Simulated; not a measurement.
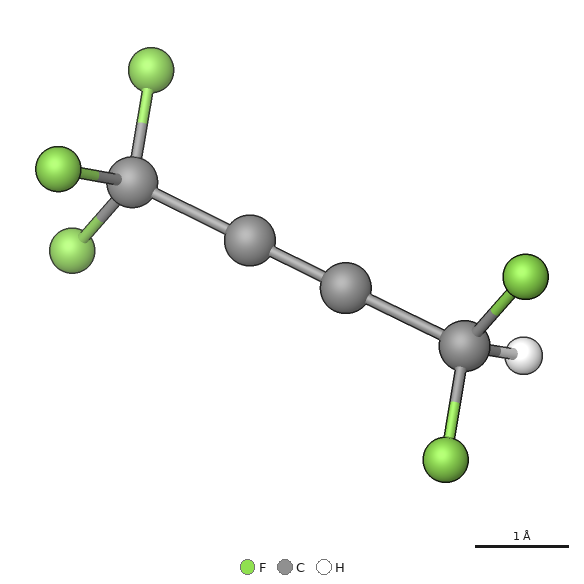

The structure as it stands in the input.

Input:

```yaml
crystal:
  periodic: [false, false, false]
  atoms:
    - {symbol: F, position_ang: [2.798054, -0.319938, 0.428317]}
    - {symbol: C, position_ang: [1.919363, -0.564679, -0.567899]}
    - {symbol: F, position_ang: [1.959920, -1.885552, -0.847370]}
    - {symbol: C, position_ang: [0.569924, -0.178050, -0.155889]}
    - {symbol: C, position_ang: [-0.534749, 0.167794, 0.145137]}
    - {symbol: C, position_ang: [-1.887090, 0.583164, 0.523041]}
    - {symbol: F, position_ang: [-2.305911, -0.072138, 1.604883]}
    - {symbol: F, position_ang: [-2.751619, 0.342406, -0.463335]}
    - {symbol: F, position_ang: [-1.925771, 1.888533, 0.792916]}
    - {symbol: H, position_ang: [2.241079, -0.012541, -1.456900]}
basis:
  gaussian: {orbitals: def2-SVP}
hamiltonian: {xc: {name: r2SCAN}, dispersion: rvv10}
md: {timestep: 2 fs, n_steps: 30, ensemble: nvt_nose_hoover, temperature: 1000, initial_velocities: maxwell_boltzmann, seed: 868}
```

Command:

```sh
dft run in.yaml --threads 8 --pin off --events-out ev --progress --plain --max-ram 20889MiB
```

Result (its end):

```
mean field -17721.14832362 eV, -651.2401890672 hartree, gradient 2.0e-5 eV, S^2 0.000000; 1 other end points of the search recorded, 0 dependent functions left out
the calculation of the forces begins
reference -17721.14832903 eV, -651.2401892663 hartree; 35, 35 occupied and 96, 96 virtual orbitals, 1430 factors
md step    30: t =    60.00 fs  T =   626.6 K  F+E_penalty+E_count = -17721.14832362 eV  E_kin = 0.647944 eV  conserved = -17720.59148144 eV  (31 SCF iters)
Total energy: -17721.14832903 eV, -651.2401892663 hartree
Atom 0 at     2.528122    -0.458414     0.731934 Å, force    -0.215389    -0.105777    -0.004686 eV/Å
Atom 1 at     1.928055    -0.556584    -0.475039 Å, force     0.365770     1.093745    -1.048390 eV/Å
Atom 2 at     1.876038    -1.829113    -0.868633 Å, force    -0.259483    -1.144840     0.252966 eV/Å
Atom 3 at     0.592416     0.040521    -0.459961 Å, force     0.159685    -0.815946     0.554111 eV/Å
Atom 4 at    -0.579640     0.265459    -0.267776 Å, force    -0.830546     0.702457     1.584783 eV/Å
Atom 5 at    -1.858014     0.543227     0.480078 Å, force     2.303201     2.353701    -1.043356 eV/Å
Atom 6 at    -1.861234    -0.111997     1.632983 Å, force    -0.672285    -0.013257    -0.376458 eV/Å
Atom 7 at    -2.831442     0.257751    -0.338985 Å, force    -1.655662    -0.627002     0.286780 eV/Å
Atom 8 at    -1.961707     1.917712     0.768257 Å, force     0.150414    -1.943221    -0.169098 eV/Å
Atom 9 at     2.527164    -0.058248    -1.238361 Å, force     0.654294     0.500140    -0.036652 eV/Å
Dipole moment:     0.130684     0.037510    -0.226311 e Å
```

The calculation finished and met its thresholds.

Time and hardware: the run behind this (10 atoms in its input) took 3.2 min of wall time on 8 threads of Intel Xeon at 2.5 GHz. The host was shared, so the time is rough. The program was a development build.
